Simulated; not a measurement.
# Ionisation energy of three layers of Hf₂CO₂ MXene

Three layers of Hf₂CO₂ MXene between vacuum on both sides (PBE-D3(BJ), 18 × 18 k-points in the plane). The curve is the electrostatic potential energy of an electron, averaged over planes parallel to the surface; zero is the valence edge.

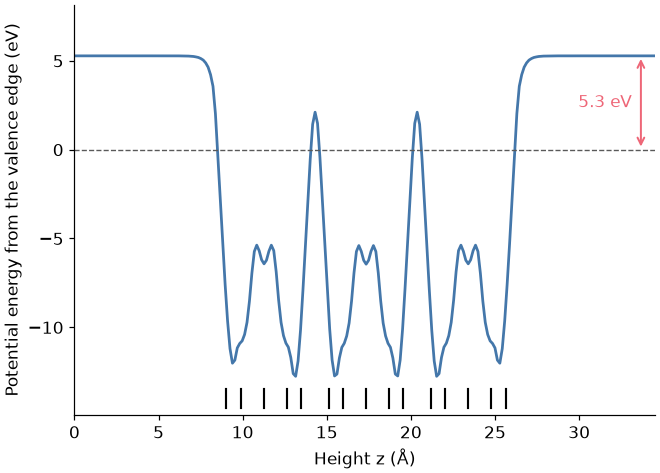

Away from the layers the potential is flat, and its height above the valence edge is the ionisation energy: 5.3 eV on both faces. The ticks at the foot mark the 15 atomic layers, 16.7 Å from the first to the last. Near the atoms the curve depends on how their cores are smoothed; only its flat parts count here. PBE puts the valence edge too high as a rule, so measured ionisation energies tend to be larger. The sheet is a model: the run doesn't tell whether it can be made.

Unless a measurement is named, the values are calculated.

Cost of the run (SCF, bands and DOS, PBE-D3(BJ), Hf2CO2, 15 atoms, k-mesh 18×18×1, cutoff 420 eV): 87 s of wall time on 4 threads of Intel Xeon Platinum 8488C (Sapphire Rapids), shared host.
